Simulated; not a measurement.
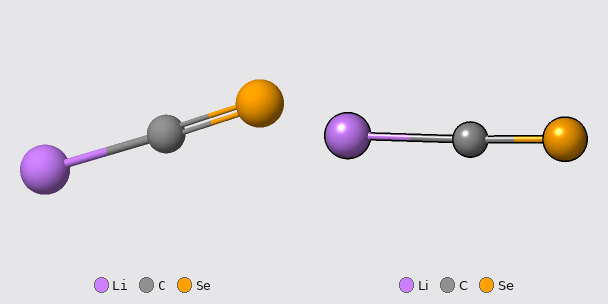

Figure made from data computed with an electronic-structure code.

Both panels show the same species.

Charge +1, singlet. Geometry: atoms displaced at random (about 0.06 Å) from a stationary point of PBE0-D4.

Description:

Formula CLiSe(+). SMILES: `[Li][C+]=[Se]`. All atoms lie on one line. Coordination: 1 C linear.

The PBE-D4/def2-TZVPP run behind this (3 atoms in its input) took 0.5 s of wall time on 2 threads of Intel Xeon 6975P-C. The host was shared, so the time is rough. The program was a development build.
